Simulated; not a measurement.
## LaMg$_{2}$: single-point calculation

The run: single-point calculation of LaMg$_{2}$ (Fd-3m, 6 atoms in the cell). Method and program: DFT PBE, scalar-relativistic, plane waves, PAW, no spin polarisation.

The structure was built on a prototype by a generator; it need not be a known phase. Figures and captions count atoms from 1; the log counts them from 0 in places.

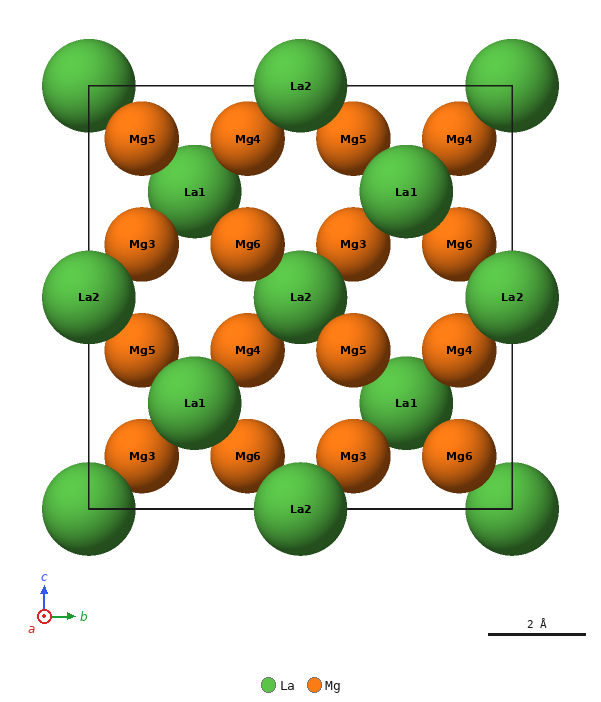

Fig. 1: The structure as given in the input (spheres-only view of the cell 4 times as large as that of the calculation, set on its symmetry axes, along the a axis; atoms are numbered from 1 in the order of the input).

**The input**
```yaml
crystal:
  lattice:
    - [0.0, 4.3934993537, 4.3934993537]
    - [4.3934993537, 0.0, 4.3934993537]
    - [4.3934993537, 4.3934993537, 0.0]
  atoms:
    - { symbol: La, position: [0.75, 0.75, 0.75] }
    - { symbol: La, position: [0.5, 0.5, 0.5] }
    - { symbol: Mg, position: [0.125, 0.125, 0.125] }
    - { symbol: Mg, position: [0.625, 0.125, 0.125] }
    - { symbol: Mg, position: [0.125, 0.625, 0.125] }
    - { symbol: Mg, position: [0.125, 0.125, 0.625] }
basis:
  ecutwfc: 420
kpoints:
  mp_grid: { grid: [4, 4, 4] }
hamiltonian:
  xc: pbe
scf:
  occupations: { method: gaussian, width: 0.1 }
output:
  forces: true
  stress: true
  eigenvalues: true
```

Machine: 4 threads of Arm Neoverse V1, 24 GiB of memory available, shared host.

Launch command:
```bash
dft run input.yaml --threads 4 --pin off --max-ram 10240MiB --backend cpu --events-out ev --progress --plain --runs-dir out
```

**Output**
```
Engine: dft, aarch64-unknown-linux-gnu
Pseudopotentials: kind: paw
Pseudopotential: La, paw, valence charge 11, recommended cutoff 420 eV (normal), La.paw
Pseudopotential: Mg, paw, valence charge 10, recommended cutoff 420 eV (normal), Mg.paw
Functional definition: PBE
  parameter kappa = 0.804
  parameter beta = 0.06672455060314922
  exchange = pbe_x(kappa = kappa, mu = beta*pi^2/3)
  correlation = pbe_c(beta = beta)
Crystal: 6 atoms, lattice volume = 169.614 Å³
Basis set: ecut = 420 eV, 3287 PW (Γ), exchange–correlation on 90×90×90 points (8 copies of the dense FFT grid, shifted against one another)
Bands: 38, of which v1, the nominal top of the filled ones, is band 31 counted from 1 (30 counted from 0)
Symmetry: 48 space group operations
Space group: Fd-3m (ITA 227), of the structure as read, at distance tolerance 5.5e-5 Å
k-points: 8 of 64
Non-local potential: La, projectors of the file, l = 0: 3, l = 1: 2, l = 2: 2, l = 3: 3
Non-local potential: Mg, projectors of the file, l = 0: 3, l = 1: 2, l = 2: 1
PAW form: soft (Blöchl's): semilocal exchange-correlation on the pseudo side does not see the compensation charge
PAW one-centre angular grid: La, 590 points (default); XC on 64 Gauss nodes
PAW one-centre angular grid: Mg, 110 points (default); XC on 64 Gauss nodes
Initial density: superposition of atomic densities (neutral atoms: chi_scale 0, normalization atom), corrected by the library's trained network
Initial wavefunctions: pseudopotential atomic-orbital guess
Functional: x = pbe(κ = 0.804, μ = 0.2195149727645171), c = pbe(β = 0.06672455060314922)
SCF iter   1: F=—  HF=-20196.107445 eV  |F-HF|=—  |Δ(HF+E_count)|=         —  Δρ=1.40e-3  dr2=3.13e-3  ethr=1.77e-3  ⟨swp⟩=10.0  Hψ=1494  notcnv=0
preconditioner: auto → Kerker (q_TF=auto, 2.307 Å⁻¹)  [metal: Δε(μ)=0.092 eV  Ē_g=2.782 eV  σ=0.100 eV  W_gap=0.43  n_scr=26 (ndim 8)  ℏωp=10.7 eV  f_vac=0.000  D(μ)=7.99/eV (n_scr^D=64)]
SCF iter   2: F=—  HF=-20196.107367 eV  |F-HF|=—  |Δ(HF+E_count)|=   7.89e-5  Δρ=8.71e-4  dr2=1.30e-3  ethr=5.05e-6  ⟨swp⟩=2.4  Hψ=477  notcnv=0
SCF iter   3: F=—  HF=-20196.107580 eV  |F-HF|=—  |Δ(HF+E_count)|=   2.13e-4  Δρ=1.77e-4  dr2=8.66e-5  ethr=2.09e-6  ⟨swp⟩=2.0  Hψ=353  notcnv=0
SCF iter   4: F=—  HF=-20196.107623 eV  |F-HF|=—  |Δ(HF+E_count)|=   4.31e-5  Δρ=8.15e-5  dr2=1.52e-5  ethr=1.40e-7  ⟨swp⟩=2.1  Hψ=372  notcnv=0
SCF iter   5: F=—  HF=-20196.107623 eV  |F-HF|=—  |Δ(HF+E_count)|=   2.00e-7  Δρ=1.58e-5  dr2=6.62e-7  ethr=2.46e-8  ⟨swp⟩=2.0  Hψ=374  notcnv=0
SCF iter   6: F=-20196.107623 eV  HF=-20196.107623 eV  |F-HF|=7.64e-9  |Δ(HF+E_count)|=   2.41e-8  Δρ=3.46e-6  dr2=3.32e-8  ethr=1.61e-10  ⟨swp⟩=12.1  Hψ=1559  notcnv=0
SCF 1 converged in 6 iterations: F = -20196.107623 eV  dr2 = 3.32e-8
  greatest PAW one-centre occupation: 1.000 electrons in one spin orbital (limit 2), on the Mg atom at site 5 (counted from 0), in its partial waves of l = 0
SCF converged after 6 iterations
Free energy (F): -20196.107623 eV
Harris-Foulkes:  -20196.107623 eV  (|F-HF|=7.64e-9)
Internal energy: -20196.067499 eV  (E = F + TS)
E sigma→0 (E₀):  -20196.087561 eV
Entropy (-TS):   -0.040124 eV (-6.687 meV/atom)
Fermi energy:    7.710893 eV
--- Per-component energies (eV) ---
  E_band       = -1496.045883
  E_kinetic    = 681.631040
  E_local      = -7351.049168  (includes V_loc(G=0)·N_el)
  E_nonlocal   = 572.746155
  E_hartree    = 2639.154151
  E_xc         = -390.976435
  E_vxc        = -439.892721  (∫ρ·V_xc dr)
  E_paw        = -12001.464866  (= ΣΔE_a)
  E_vpaw       = -237.791810  (= ΣTr[D̂ρ^β])
  E_aug_tail   = -0.000020  (compensation charges beyond the density's cutoff)
  E_ewald      = -4346.108356
  E_smearing   = -0.040124  (= −TS)
  E_closure    = 0.000000  (closes the sum)
  Σ components = -20196.107623   (vs F -20196.107623, Δ=0.00e0)
--- Forces (eV/Å), atoms counted from 1 ---
  atom   1  La    -0.00000000    -0.00000000     0.00000000
  atom   2  La     0.00000000    -0.00000000     0.00000000
  atom   3  Mg     0.00000000    -0.00000000    -0.00000000
  atom   4  Mg    -0.00000000     0.00000000     0.00000000
  atom   5  Mg     0.00000000     0.00000000     0.00000000
  atom   6  Mg     0.00000000     0.00000000     0.00000000
  max |Σ_I F_I| component: 3.70e-17 eV/Å
--- Stress (GPa, compression-positive) ---
        0.054648       0.000000       0.000000
        0.000000       0.054648       0.000000
       -0.000000      -0.000000       0.054648
  P = ⅓ Tr σ = 0.0546 GPa (0.546 kbar)
--- Band table (eV; the first three rows and the last of 8) ---
  k-point 0: bands = ["-67.7584", "-67.7555", "-67.7555", "-67.7555", "-34.5560", "-34.5278", "-34.5278", "-34.5278", "-34.5041", "-34.5041", "-34.4990", "-34.4990", "-34.4990", "-34.4918", "-34.4918", "-34.4918", "-25.2820", "-25.1753", "-9.0869", "-9.0869", "-9.0869", "-8.7690", "-8.7690", "-8.7690", "2.1174", "6.7154", "6.7154", "6.7878", "6.8492", "6.8492", "6.8492", "7.1485", "7.1485", "7.1485", "8.8725", "9.2021", "9.2021", "9.2021"]
  k-point 1: bands = ["-67.7581", "-67.7558", "-67.7555", "-67.7555", "-34.5527", "-34.5294", "-34.5270", "-34.5270", "-34.5034", "-34.5034", "-34.5007", "-34.4990", "-34.4990", "-34.4932", "-34.4932", "-34.4918", "-25.2708", "-25.1866", "-9.1081", "-9.1081", "-9.0915", "-8.7713", "-8.7471", "-8.7471", "2.5408", "5.2570", "6.1472", "6.1472", "6.6215", "7.2479", "7.2479", "7.7700", "7.7700", "8.3102", "9.0730", "9.0866", "9.0866", "9.1652"]
  k-point 2: bands = ["-67.7577", "-67.7563", "-67.7555", "-67.7555", "-34.5485", "-34.5320", "-34.5263", "-34.5263", "-34.5023", "-34.5023", "-34.5023", "-34.4990", "-34.4990", "-34.4951", "-34.4951", "-34.4918", "-25.2553", "-25.2021", "-9.1269", "-9.1269", "-9.0989", "-8.7704", "-8.7276", "-8.7276", "3.3939", "3.9965", "5.9480", "5.9480", "6.7490", "7.4026", "7.4026", "7.7979", "8.3626", "8.3626", "9.0165", "9.0165", "9.1704", "9.2225"]
  k-point 7: bands = ["-67.7570", "-67.7570", "-67.7555", "-67.7555", "-34.5405", "-34.5405", "-34.5249", "-34.5249", "-34.5030", "-34.5030", "-34.5001", "-34.5001", "-34.4968", "-34.4968", "-34.4945", "-34.4945", "-25.2288", "-25.2288", "-9.1710", "-9.1710", "-8.9328", "-8.9328", "-8.6868", "-8.6868", "3.8900", "3.8900", "5.6189", "5.6189", "7.0762", "7.0762", "8.1458", "8.1458", "8.3295", "8.3295", "8.8499", "8.8499", "8.9793", "8.9793"]
```

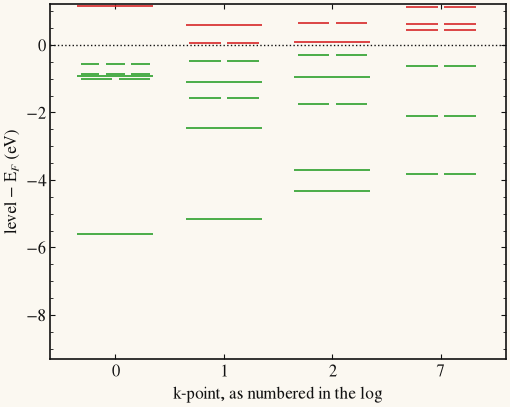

Fig. 2: Kohn–Sham levels near the Fermi level (dotted) at the few k-points that the log prints; levels within 0.02 eV of each other stand side by side. The system is metallic on the full mesh.

**Key numbers**

```tsv
quantity	value
outcome	converged
space group (tolerance 0.01 Å)	Fd-3m (227)
electrons treated	62
free energy	−20196.1076 eV
Fermi energy	7.711 eV
gap on the k-point mesh	none (metallic)
pressure	0.05 GPa
largest force (length of the vector)	under 0.001 eV/Å
wall time	1.1 s (CPU time 3.8 s)
peak memory	0.5 GiB
```
